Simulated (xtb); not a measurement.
GaF: frequency calculation

The run: frequency calculation of GaF, SMILES [F][Ga]. Method and program: GFN2-xTB (xtb 6.7.1 later snapshot).

The geometry was optimised with GFN2-xTB.

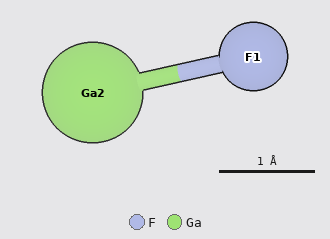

Fig. 1: The input geometry (ball-and-stick view, seen at an oblique angle; atoms are numbered from 1 in the order of the input). Sticks mark near contacts. Bond lengths as drawn: F–Ga 1.80 Å.

Input (coord)
```
$coord
      0.000000000000      0.000000000000      0.000000000000  f
      0.000000000000      0.000000000000      3.399900757120  ga
$end
```

File .CHRG
```
0
```

File .UHF
```
0
```

File xcontrol
```
$symmetry
   desy=0.3
$end
```

Hardware: 1 thread of Arm Neoverse V1, 24 GiB of memory available, shared host.

Launch command:
```bash
xtb coord --gfn2 --hess --input xcontrol | tee coord.out
```

The program's output
```
* xtb version 6.7.1
   ID    Z sym.   atoms
    1    9 f      1
    2   31 ga     2

           -------------------------------------------------
          |                Calculation Setup                |
           -------------------------------------------------

          program call               : xtb coord --gfn2 --hess --input xcontrol
          coordinate file            : coord
          omp threads                :                     1

           -------------------------------------------------
          |                 G F N 2 - x T B                 |
           -------------------------------------------------

      * Hamiltonian:
        H0-scaling (s, p, d)           1.850000    2.230000    2.230000
        zeta-weighting                 0.500000
      * Dispersion:
        s8                             2.700000
        a1                             0.520000
        a2                             5.000000
        s9                             5.000000
      * Repulsion:
        kExp                           1.500000    1.000000
        rExp                           1.000000
      * Coulomb:
        alpha                          2.000000
        third order                    shell-resolved
        anisotropic                    true
        a3                             3.000000
        a5                             4.000000
        cn-shift                       1.200000
        cn-exp                         4.000000
        max-rad                        5.000000

          ...................................................
          :                      SETUP                      :
          :.................................................:
          :  # basis functions                  14          :
          :  # atomic orbitals                  13          :
          :  # shells                            5          :
          :  # electrons                        10          :
          :  max. iterations                   250          :
          :  Hamiltonian                  GFN2-xTB          :
          :  restarted?                      false          :
          :  GBSA solvation                  false          :
          :  PC potential                    false          :
          :  electronic temp.          300.0000000     K    :
          :  accuracy                    1.0000000          :
          :  -> integral cutoff          0.2500000E+02      :
          :  -> integral neglect         0.1000000E-07      :
          :  -> SCF convergence          0.1000000E-05 Eh   :
          :  -> wf. convergence          0.1000000E-03 e    :
          :  Broyden damping             0.4000000          :
          :  net charge                          0          :
          :  unpaired electrons                  0          :
          ...................................................

 iter      E             dE          RMSdq      gap      omega  full diag
   1     -6.0389293 -0.603893E+01  0.208E+01    7.06       0.0  T
   2     -6.0396287 -0.699398E-03  0.136E+01    6.84       1.0  T
   3     -6.0398994 -0.270778E-03  0.116E+00    6.19       1.0  T
   4     -6.0401001 -0.200701E-03  0.123E+00    6.42       1.0  T
   5     -6.0400989  0.128183E-05  0.726E-01    6.37       1.0  T
   6     -6.0401152 -0.163895E-04  0.679E-02    6.42       1.0  T
   7     -6.0401154 -0.175556E-06  0.163E-02    6.43       4.3  T
   8     -6.0401154 -0.717553E-08  0.377E-03    6.43      18.7  T
   9     -6.0401154 -0.560660E-09  0.327E-05    6.43    2165.1  T
  10     -6.0401154 -0.479616E-13  0.155E-05    6.43    4567.6  T

   *** convergence criteria satisfied after 10 iterations ***

         #    Occupation            Energy/Eh            Energy/eV
      -------------------------------------------------------------
         1        2.0000           -0.7480117             -20.3544
         2        2.0000           -0.4889946             -13.3062
         3        2.0000           -0.4510060             -12.2725
         4        2.0000           -0.4510060             -12.2725
         5        2.0000           -0.4119154             -11.2088 (HOMO)
         6                         -0.1756785              -4.7805 (LUMO)
         7                         -0.1756785              -4.7805
         8                         -0.0929289              -2.5287
         9                         -0.0260276              -0.7082
        10                         -0.0260276              -0.7082
       ...                                ...                  ...
        13                          0.6558539              17.8467
      -------------------------------------------------------------
                  HL-Gap            0.2362369 Eh            6.4283 eV
             Fermi-level           -0.2937969 Eh           -7.9946 eV

 SCC (total)                   0 d,  0 h,  0 min,  0.001 sec
 SCC setup                      ...        0 min,  0.000 sec (  3.897%)
 Dispersion                     ...        0 min,  0.000 sec (  1.252%)
 classical contributions        ...        0 min,  0.000 sec (  0.293%)
 integral evaluation            ...        0 min,  0.000 sec ( 11.903%)
 iterations                     ...        0 min,  0.001 sec ( 63.647%)
 molecular gradient             ...        0 min,  0.000 sec ( 12.001%)
 printout                       ...        0 min,  0.000 sec (  6.211%)

         :::::::::::::::::::::::::::::::::::::::::::::::::::::
         ::                     SUMMARY                     ::
         :::::::::::::::::::::::::::::::::::::::::::::::::::::
         :: total energy              -6.038031202863 Eh    ::
         :: gradient norm              0.000013782935 Eh/a0 ::
         :: HOMO-LUMO gap              6.428333756160 eV    ::
         ::.................................................::
         :: SCC energy                -6.040115423057 Eh    ::
         :: -> isotropic ES            0.027729664696 Eh    ::
         :: -> anisotropic ES          0.003127882655 Eh    ::
         :: -> anisotropic XC         -0.000448057061 Eh    ::
         :: -> dispersion             -0.000376904876 Eh    ::
         :: repulsion energy           0.002084220195 Eh    ::
         :: add. restraining           0.000000000000 Eh    ::
         :: total charge              -0.000000000000 e     ::
         :::::::::::::::::::::::::::::::::::::::::::::::::::::

           -------------------------------------------------
          |                Numerical Hessian                |
           -------------------------------------------------
step length          :   0.00500
SCC accuracy         :   0.30000
Hessian scale factor :   1.00000
frozen atoms in %    :   0.00000    0
RMS gradient         :   0.00001

writing file <hessian>, containing the non-mass-weighted Hessian matrix in atomic units (Eₕ/Bohr²).

 vibrational frequencies (cm⁻¹)
eigval :        0.00     0.00     0.00     0.00     0.00   413.58
           -------------------------------------------------
          |                Property Printout                |
           -------------------------------------------------

    * Orbital Energies and Occupations

         #    Occupation            Energy/Eh            Energy/eV
      -------------------------------------------------------------
         1        2.0000           -0.7480117             -20.3544
         2        2.0000           -0.4889946             -13.3062
         3        2.0000           -0.4510060             -12.2725
         4        2.0000           -0.4510060             -12.2725
         5        2.0000           -0.4119154             -11.2088 (HOMO)
         6                         -0.1756784              -4.7805 (LUMO)
         7                         -0.1756784              -4.7805
         8                         -0.0929289              -2.5287
         9                         -0.0260276              -0.7082
Molecule has the following symmetry elements: (Cinf) (sigma)
It seems to be the Cinfv point group
        10                         -0.0260276              -0.7082
        11                          0.0404319               1.1002
        12                          0.0404319               1.1002
        13                          0.6558538              17.8467
      -------------------------------------------------------------
                  HL-Gap            0.2362369 Eh            6.4283 eV
             Fermi-level           -0.2937969 Eh           -7.9946 eV

     #   Z          covCN         q      C6AA      α(0)
     1   9          0.691    -0.374    13.212     4.292
     2  31          0.691     0.374   326.421    46.198

 Mol. C6AA /au·bohr⁶  :        442.511111
 Mol. C8AA /au·bohr⁸  :      41433.832356
 Mol. α(0) /au        :         50.489736

Wiberg/Mayer (AO) data.
largest (>0.10) Wiberg bond orders for each atom

 ---------------------------------------------------------------------------
     #   Z sym  total        # sym  WBO       # sym  WBO       # sym  WBO
 ---------------------------------------------------------------------------
     1   9      1.124 --     2      1.124
     2  31      1.124 --     1      1.124
 ---------------------------------------------------------------------------

Topologies differ in total number of bonds
Writing topology from bond orders to xtbtopo.mol

molecular dipole:
                 x           y           z       tot (Debye)
 q only:        0.000       0.000       1.271
   full:        0.000       0.000       1.418       3.604
molecular quadrupole (traceless):
                xx          xy          yy          xz          yz          zz
 q only:       -2.161       0.000      -2.161       0.000       0.000       4.322
  q+dip:       -2.532       0.000      -2.532       0.000       0.000       5.064
   full:       -1.257       0.000      -1.257       0.000       0.000       2.513

           -------------------------------------------------
          |               Frequency Printout                |
           -------------------------------------------------
 vibrational frequencies (cm⁻¹)
eigval :        0.00     0.00     0.00     0.00     0.00   413.58
 reduced masses (amu)
    1:     44.36    2:     44.36    3:     44.36    4:     22.50    5:     22.50    6:     22.50
 IR intensities (km·mol⁻¹)
    1:      0.00    2:      0.00    3:      0.00    4:     11.35    5:     11.35    6:    111.24
 Raman intensities (Ä⁴*amu⁻¹)
    1:      0.00    2:      0.00    3:      0.00    4:      0.00    5:      0.00    6:      0.00
 output can be read by thermo (or use thermo option).
 writing <g98.out> molden fake output.
 recommended (thermochemical) frequency scaling factor: 1.0
           -------------------------------------------------
          |             Thermodynamic Functions             |
           -------------------------------------------------

cin symmetry found (for desy threshold:  0.30E+00) used in thermo

          ...................................................
          :                      SETUP                      :
          :.................................................:
          :  # frequencies                           1      :
          :  # imaginary freq.                       0      :
          :  linear?                              true      :
          :  only rotor calc.                    false      :
          :  symmetry                              cin      :
          :  rotational number                       1      :
          :  scaling factor                  1.0000000      :
          :  rotor cutoff                   50.0000000 cm⁻¹ :
          :  imag. cutoff                  -20.0000000 cm⁻¹ :
          :.................................................:

    mode    ω/cm⁻¹     T·S(HO)/kcal·mol⁻¹    T·S(FR)/kcal·mol⁻¹   T·S(vib)
   ------------------------------------------------------------------------
   ------------------------------------------------------------------------

   temp. (K)  partition function   enthalpy   heat capacity  entropy
                                   cal/mol     cal/K/mol   cal/K/mol   J/K/mol
 298.15  VIB   1.16                  185.980      1.441      0.914
         ROT   594.                  592.485      1.987     14.679
         INT   688.                  778.465      3.428     15.594
         TR   0.256E+26             1481.212      4.968     39.361
         TOT                        2259.6775     8.3959    54.9550   229.9316

       T/K    H(0)-H(T)+PV         H(T)/Eh          T*S/Eh         G(T)/Eh
   ------------------------------------------------------------------------
    298.15    0.360103E-02    0.454323E-02    0.261109E-01   -0.215676E-01
   ------------------------------------------------------------------------

         :::::::::::::::::::::::::::::::::::::::::::::::::::::
         ::                  THERMODYNAMIC                  ::
         :::::::::::::::::::::::::::::::::::::::::::::::::::::
         :: total free energy          -6.059598849769 Eh   ::
         ::.................................................::
         :: total energy               -6.038031202863 Eh   ::
         :: zero point energy           0.000942203019 Eh   ::
         :: G(RRHO) w/o ZPVE           -0.022509849925 Eh   ::
         :: G(RRHO) contrib.           -0.021567646907 Eh   ::
         :::::::::::::::::::::::::::::::::::::::::::::::::::::

           -------------------------------------------------
          | TOTAL ENERGY               -6.038031202863 Eh   |
          | TOTAL ENTHALPY             -6.033487974459 Eh   |
          | TOTAL FREE ENERGY          -6.059598849769 Eh   |
          | GRADIENT NORM               0.000013744142 Eh/α |
          | HOMO-LUMO GAP               6.428334464695 eV   |
           -------------------------------------------------

------------------------------------------------------------------------
------------------------------------------------------------------------
 total:
 *  cpu-time:     0 d,  0 h,  0 min,  0.016 sec
 * ratio c/w:     1.000 speedup
 SCF:
 *  cpu-time:     0 d,  0 h,  0 min,  0.002 sec
 * ratio c/w:     1.000 speedup
 analytical hessian:
 *  cpu-time:     0 d,  0 h,  0 min,  0.008 sec
 * ratio c/w:     1.000 speedup
```

File vibspectrum
```
$vibrational spectrum
#  mode     symmetry     wave number   IR intensity    selection rules
#                         cm**(-1)      (km*mol⁻¹)        IR
     1                       0.00         0.00000          -
     2                       0.00         0.00000          -
     3                       0.00         0.00000          -
     4                       0.00         0.00000          -
     5                       0.00         0.00000          -
     6        a            413.58       111.24426         YES
$end
```

Standard error
```
normal termination of xtb
```

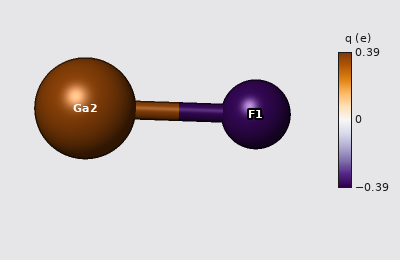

Fig. 2: Mulliken charges, as the colour of each atom (ball-and-stick view, seen at a tilt; atoms are numbered from 1 in the order of the input). By element: F −0.37 and Ga +0.37 e.

Key numbers

```tsv
quantity	value
outcome	converged
electrons treated	10
total energy	−6.038031 hartree
dispersion energy	−0.000377 hartree
basis functions	14
HOMO	−11.21 eV
LUMO	−4.78 eV
zero-point energy	0.000942 hartree
dipole moment	3.60 D
wavenumbers, lowest and highest	414 cm⁻¹
peak memory	0.072 GiB
```
